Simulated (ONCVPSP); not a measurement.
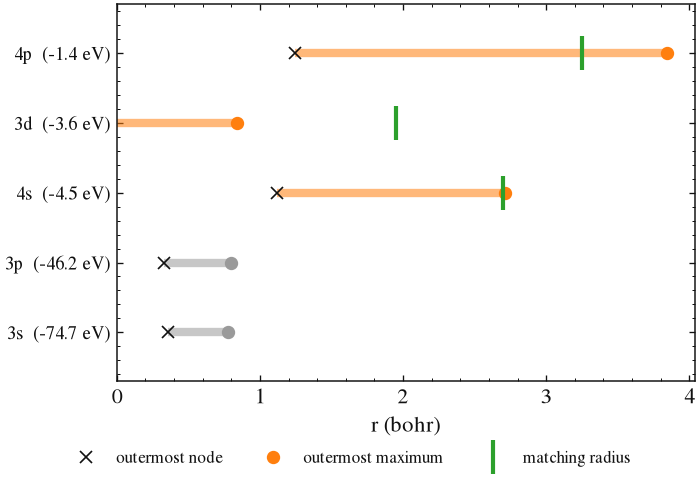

*Outer shells of the all-electron reference atom: each bar runs from the outermost node (or the nucleus) to the outermost maximum of u(r); the tick is the radius chosen for the pseudo-wave. Shells without a tick have no pseudo-wave of their own. Levels, nodes and maxima are from ld1.x, scalar-relativistic.*

- Radii against the shells: 4s: 2.70 bohr, between node and maximum; 3d: 1.95 bohr, outside the maximum; 4p: 3.25 bohr, between node and maximum.

# Pseudopotential generation, with input and output: Cr

Chromium (Cr, Z = 24), core [Ar], reference valence 3d5 4s0.5 4p0.5, valence charge 6. Computed at this level: ONCV potential, PBE, scalar-relativistic, made with ONCVPSP 4.0.1.

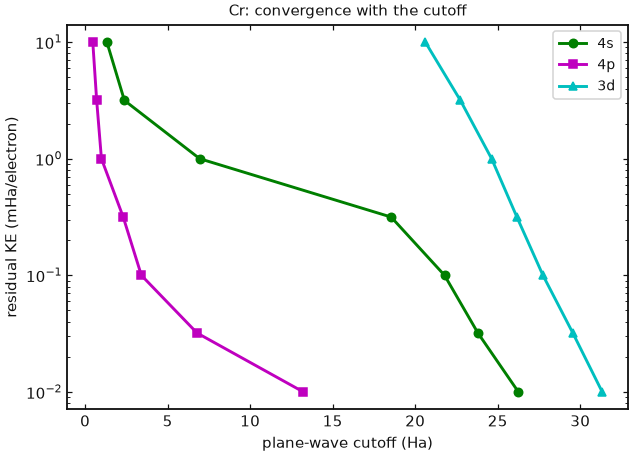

*Residual kinetic energy of the pseudo-waves (the first of each channel, and further valence shells) beyond the plane-wave cutoff, as the generator prints it.*

- Cutoffs for 1 mHa per electron: 3d: 25 Ha; 4s: 6.9 Ha; 4p: 1.0 Ha.
- Cutoffs for the occupied states: 25 Ha for 1 mHa and 28 Ha for 0.1 mHa per electron. The first is set by 3d.
- Hardest wave at 1 mHa per electron: 3d, with rc = 1.95 bohr and qcut = 7.9 1/bohr. The optimisation minimises, but can't always remove, the kinetic energy above qcut²/2 = 31.2 Ha, and a larger rc would as a rule soften the wave at some cost in transferability. The potential isn't sound: its ghost test gives GHOST(-) flagged for p at -328.2 eV; GHOST(+) flagged for s at 60.5 eV, p at 68.7 eV, p at 250.1 eV.

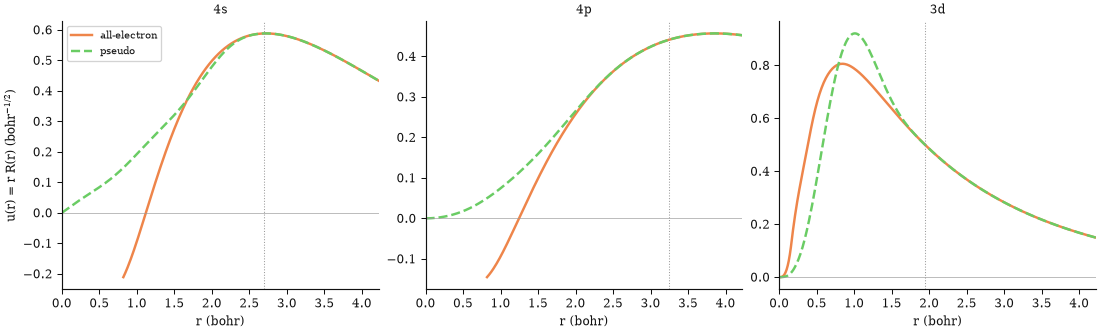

*All-electron valence functions (solid) with their pseudo partners (dashed). Dotted lines mark the matching radii. The innermost oscillations of some all-electron curves aren't drawn.*

Pseudo-waves: 4s has no node; 4p has no node; 3d has no node.

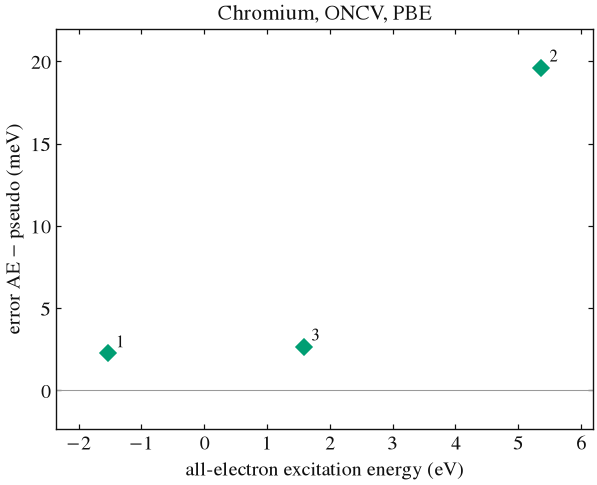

*Errors, all-electron minus pseudo, of the energies of valence configurations relative to the unpolarised reference 3d5 4s0.5 4p0.5. Points: 1 = 3d5 4s1 4p0; 2 = 3d5 4s0 4p0; 3 = 3d5 4s0 4p1. Not all tests gave a result: 1 of 4 tests not solved.*

- Worst configuration: 3d5 4s0 4p0 (charge +1): the error is +20 meV on an all-electron energy of +5.37 eV relative to the reference, or 0.37 %.
- Configurations within 10 meV and within 50 meV: 2 and 3 of 3.
- Errors in meV: 3d5 4s1 4p0: +2.3; 3d5 4s0 4p0: +20; 3d5 4s0 4p1: +2.7.

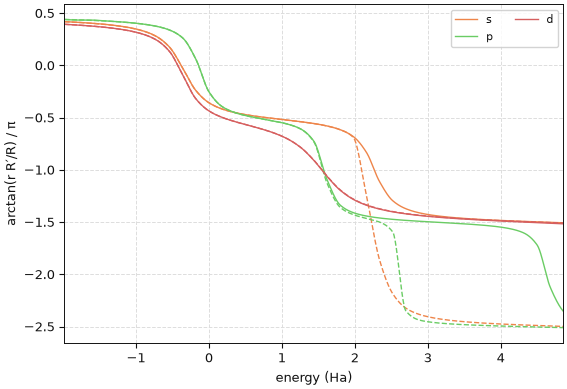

*Unwrapped phase arctan(r R′/R) in units of π against energy, all-electron (solid) and pseudo (dashed); the pseudo phase is matched to the all-electron one at the reference energy. Here R(r) is the radial function. A near-vertical step is a level narrower than the spacing of the points behind the curves. Not drawn: f: not judged.*

- Range over which the phases agree within 0.05 rad: s: up to about 2.0 Ha; p: between about -1.7 and 1.5 Ha; d: over the whole range drawn.
- Ghost states: Going away from the reference energies, the phases part by more than π/2 in: s at about 2.2 Ha (above its reference energy, pseudo phase lower, at the flagged ghost); p at about 2.6 Ha (above its reference energy, pseudo phase lower, at the flagged ghost). Such a step is either a state that only one of the two atoms has or an ordinary level shifted in energy. The separate test gives: GHOST(-) flagged for p at -328.2 eV; GHOST(+) flagged for s at 60.5 eV, p at 68.7 eV, p at 250.1 eV. The bound ghosts lie below the range of the plot.

Input and output of the run follow.

Input file:
```
# ATOM AND REFERENCE CONFIGURATION
# atsym  z   nc   nv     iexc    psfile
  Cr 24.00    5    3        4      upf
#
#   n    l    f
    1    0    2.00
    2    0    2.00
    2    1    6.00
    3    0    2.00
    3    1    6.00
    3    2    5.00
    4    0    0.50
    4    1    0.50
#
# PSEUDOPOTENTIAL AND OPTIMIZATION
# lmax
    2
#
#   l,   rc,      ep,       ncon, nbas, qcut
    0    2.70    0.00    4    8    1.90
    1    3.25    0.00    5    8    2.50
    2    1.95    0.00    4    8    7.90
#
# LOCAL POTENTIAL
# lloc, lpopt,  rc(5),   dvloc0
    4    3    1.20    4.00
#
# VANDERBILT-KLEINMAN-BYLANDER PROJECTORs
# l, nproj, debl
    0    2    1.90
    1    3    0.40
    2    2    0.50
#
# MODEL CORE CHARGE
# icmod, fcfact, rcfact
    0    0.00    0.00
#
# LOG DERIVATIVE ANALYSIS
# epsh1, epsh2, depsh
   -2.00    5.00    0.02
#
# OUTPUT GRID
# rlmax, drl
    6.00    0.01
#
# TEST CONFIGURATIONS
# ncnf
    4
# nvcnf
#   n    l    f
    3
    3    2    5.00
    4    0    1.00
    4    1    0.00
#
    3
    3    2    5.00
    4    0    0.00
    4    1    0.00
#
    3
    3    2    4.00
    4    0    0.00
    4    1    0.00
#
    3
    3    2    5.00
    4    0    0.00
    4    1    1.00
#
```

Run as:
```bash
oncvpsp.x < Cr.dat > Cr.out
```

The program's output (extracts):
```
ONCVPSP  (Optimized Norm-Conservinng Vanderbilt PSeudopotential)
scalar-relativistic version 4.0.1

#   n    l    f        energy (Ha)
    1    0    2.00    -2.1614832E+02
    2    0    2.00    -2.4541562E+01
    2    1    6.00    -2.0629870E+01
    3    0    2.00    -2.7457760E+00
    3    1    6.00    -1.6969816E+00
    3    2    5.00    -1.3313068E-01
    4    0    0.50    -1.6576767E-01
    4    1    0.50    -5.0940996E-02

Reference configufation results
  iterations    32
  all-electron total energy (Ha)   -1.05047157D+03

Begin loop to  construct optimized pseudo wave functions
and semi-local pseudopoentials for all angular momenta

   Wellstate for l =  0  n =  6
     eigenvalue =   1.7342
     asymptotic potential =   2.2342
     half-point radius =  4.6832

Calculating optimized projector #   1

 for l=   0

    Fraction of norm inside rc  0.340412
    Optimizing pswf for qcut=   1.91 a_B^-1,  ecut=   1.82 Ha
    Residual kinetic energy error=  5.33D-03 Ha

    Energy error per electron        Cutoff
         Ha          eV             Ha
         0.01000     0.27211        1.32
         0.00100     0.02721        6.94
         0.00010     0.00272       21.78
         0.00001     0.00027       26.25

Calculating optimized projector #   2

 for l=   0

    Fraction of norm inside rc  0.173542
    Optimizing pswf for qcut=   1.91 a_B^-1,  ecut=   1.82 Ha
    Residual kinetic energy error=  1.71D-01 Ha

    Energy error per electron        Cutoff
         Ha          eV             Ha
         0.01000     0.27211        6.78
         0.00100     0.02721       24.56
         0.00010     0.00272       30.46
         0.00001     0.00027       34.11

   Wellstate for l =  1  n =  5
     eigenvalue =   0.3491
     asymptotic potential =   0.8491
     half-point radius =  7.2220

   Wellstate for l =  1  n =  6
     eigenvalue =   0.7491
     asymptotic potential =   1.2491
     half-point radius =  7.7489

Calculating optimized projector #   1

 for l=   1

    Fraction of norm inside rc  0.207280
    Optimizing pswf for qcut=   2.50 a_B^-1,  ecut=   3.12 Ha
    Residual kinetic energy error=  1.23D-04 Ha

    Energy error per electron        Cutoff
         Ha          eV             Ha
         0.01000     0.27211        0.47
         0.00100     0.02721        0.99
         0.00010     0.00272        3.41
         0.00001     0.00027       13.22

Calculating optimized projector #   2

 for l=   1

    Fraction of norm inside rc  0.288939
    Optimizing pswf for qcut=   2.50 a_B^-1,  ecut=   3.12 Ha
    Residual kinetic energy error=  5.96D-04 Ha

    Energy error per electron        Cutoff
         Ha          eV             Ha
         0.01000     0.27211        0.99
         0.00100     0.02721        2.65
         0.00010     0.00272        8.00
         0.00001     0.00027       22.21

Calculating optimized projector #   3

 for l=   1

    Fraction of norm inside rc  0.172576
    Optimizing pswf for qcut=   2.50 a_B^-1,  ecut=   3.12 Ha
    Residual kinetic energy error=  1.66D-03 Ha

    Energy error per electron        Cutoff
         Ha          eV             Ha
         0.01000     0.27211        1.81
         0.00100     0.02721        4.27
         0.00010     0.00272       11.72
         0.00001     0.00027       17.14

   Wellstate for l =  2  n =  4
     eigenvalue =   0.3669
     asymptotic potential =   0.8669
     half-point radius =  5.3733

Calculating optimized projector #   1

 for l=   2

    Fraction of norm inside rc  0.769631
    Optimizing pswf for qcut=   7.90 a_B^-1,  ecut=  31.23 Ha
    Residual kinetic energy error=  7.08D-06 Ha

    Energy error per electron        Cutoff
         Ha          eV             Ha
         0.01000     0.27211       20.61
         0.00100     0.02721       24.63
         0.00010     0.00272       27.74
         0.00001     0.00027       31.33

Calculating optimized projector #   2

 for l=   2

    Fraction of norm inside rc  0.116451
    Optimizing pswf for qcut=   7.90 a_B^-1,  ecut=  31.23 Ha
    Residual kinetic energy error=  5.73D-06 Ha

    Energy error per electron        Cutoff
         Ha          eV             Ha
         0.01000     0.27211       18.99
         0.00100     0.02721       23.94
         0.00010     0.00272       27.57
         0.00001     0.00027       30.76

Construct Vanderbilt / Kleinmman-Bylander projectors

B matrix Hermiticity error, ll=   0
   1   2   -5.8834E-05

  Orthonormal projector coefficients  4.7139E+00  1.0841E+00

B matrix Hermiticity error, ll=   1
   1   2    6.5000E-06
   1   3   -1.2544E-05
   2   3    1.0247E-05

  Orthonormal projector coefficients -2.5346E+01  2.0739E+00  1.6256E-01

B matrix Hermiticity error, ll=   2
   1   2    3.3169E-05

  Orthonormal projector coefficients -6.1664E+00 -1.4769E+00

Pseudoatom total energy   -9.249719

Diagnostic tests using Vanderbilt-Kleinman-Bylander pseudopotentials
  1 or more projectors used as specified by nproj input data

   l    rcore       rmatch      e in        delta e   norm test  slope test

   0   2.7013746   2.7833942  -0.1657677  -0.0000003   1.0000087   1.0000354
   0   2.7013746   2.7833942   1.7342323   0.0000134   1.0002176   1.0002176

   1   3.2517880   3.3505193  -0.0509410   0.0000001   1.0000062   1.0000039
   1   3.2517880   3.3505193   0.3490590   0.0000003   1.0000448   1.0000448
   1   3.2517880   3.3505193   0.7490590   0.0000002   1.0000726   1.0000726

   2   1.9556623   2.0150404  -0.1331307  -0.0000008   1.0000670   1.0000695
   2   1.9556623   2.0150404   0.3668693   0.0000006   1.0001349   1.0001349

 Testing for bound ghosts
   n   l    E NL Schr. Eq   E Basis Diag.   E Cutoff

   1   0       -0.165768       -0.162638     35.71

       1                      -12.060971     37.17  WARNING - GHOST(-)
   2   1       -0.050941       -0.043458     37.17

   3   2       -0.133131       -0.130880     90.09

 Testing for highly-localized positive-energy ghosts
       l    <radius>/rc     E Basis Diag.   E Cutoff

       0        0.572154        2.221583     35.71  WARNING - GHOST(+)

       1        0.954288        2.525515     37.17  WARNING - GHOST(+)

       1        0.759319        9.190488     37.17  WARNING - GHOST(+)

Test configuration 0

   n   l     f        eae           eps        diff
   1   0  2.0000 -216.14831709
   2   0  2.0000  -24.54156236
   2   1  6.0000  -20.62986970
   3   0  2.0000   -2.74577603
   3   1  6.0000   -1.69698163
   3   2  5.0000   -0.13313068   -0.13313149   -8.05D-07
   4   0  0.5000   -0.16576767   -0.16576798   -3.04D-07
   4   1  0.5000   -0.05094100   -0.05094094    5.85D-08

    Total energies and differences
      AE_ref= -1.05047157D+03  AE_tst= -1.05047157D+03  dif=  0.00D+00
      PS_ref= -9.24971939D+00  PS_tst= -9.24971939D+00  dif=  4.62D-14
      PSP excitation error= -4.62D-14

Test configuration 1

   n   l     f        eae           eps        diff
   1   0  2.0000 -216.12151506
   2   0  2.0000  -24.51717551
   2   1  6.0000  -20.60530078
   3   0  2.0000   -2.71913842
   3   1  6.0000   -1.67000899
   3   2  5.0000   -0.10706025   -0.10698761    7.26D-05
   4   0  1.0000   -0.14726729   -0.14769785   -4.31D-04

    Total energies and differences
      AE_ref= -1.05047157D+03  AE_tst= -1.05052795D+03  dif= -5.64D-02
      PS_ref= -9.24971939D+00  PS_tst= -9.30617930D+00  dif= -5.65D-02
      PSP excitation error=  8.29D-05

Test configuration 2

   n   l     f        eae           eps        diff
   1   0  2.0000 -216.38041077
   2   0  2.0000  -24.76630002
   2   1  6.0000  -20.85527375
   3   0  2.0000   -2.97610283
   3   1  6.0000   -1.92842173
   3   2  5.0000   -0.36288425   -0.36099616    1.89D-03

    Total energies and differences
      AE_ref= -1.05047157D+03  AE_tst= -1.05027432D+03  dif=  1.97D-01
      PS_ref= -9.24971939D+00  PS_tst= -9.05318574D+00  dif=  1.97D-01
      PSP excitation error=  7.21D-04

Test configuration 3

psatom: WARNING lschvkbb convergence error n,l,iter=   2   1   5
ea(ii),et,emin,emax -6.016192E-02 -6.617811E-02 -6.617811E-02 -6.617811E-02
run_config: WARNING for fully non-local PS atom, stg. 1
 WARNING no output for configuration 4

Test configuration 4

   n   l     f        eae           eps        diff
   1   0  2.0000 -216.17309092
   2   0  2.0000  -24.56402754
   2   1  6.0000  -20.65250086
   3   0  2.0000   -2.77042845
   3   1  6.0000   -1.72191785
   3   2  5.0000   -0.15695857   -0.15710205   -1.43D-04
   4   1  1.0000   -0.06346451   -0.06334340    1.21D-04

    Total energies and differences
      AE_ref= -1.05047157D+03  AE_tst= -1.05041323D+03  dif=  5.83D-02
      PS_ref= -9.24971939D+00  PS_tst= -9.19147520D+00  dif=  5.82D-02
      PSP excitation error=  9.79D-05
```

Summary:

- outcome: generated, with a ghost state
- cutoffs needed: 25 Ha and 28 Ha (the cutoffs at which the residual kinetic energy of the hardest occupied pseudo-wave falls to 1 and 0.1 mHa per electron)
- ghost test: GHOST(-) flagged for p at -328.2 eV; GHOST(+) flagged for s at 60.5 eV, p at 68.7 eV, p at 250.1 eV
- configuration tests: 1 of 4 tests not solved
- largest excitation error among the tests solved: +20 meV (all-electron minus pseudo) for 3d5 4s0 4p0
- clearest signs, in the scattering phases, of states that the all-electron atom lacks: s near 2.2 Ha
- range over which the phases arctan(r R′/R) at the test radius agree within 0.05 rad (a looser test near the poles than one of phase shifts): s: up to about 2.0 Ha; p: between about -1.7 and 1.5 Ha; d: over the whole range computed; f: not judged, local potential alone
- hardware: 1 CPU thread, shared host
- wall time: 4.4 s

Notes:

The potential has a bound ghost state, so it can't be used as it stands. Warnings of the program, in the generation or the tests: psatom: WARNING lschvkbb convergence error n,l,iter= 2 1 5.
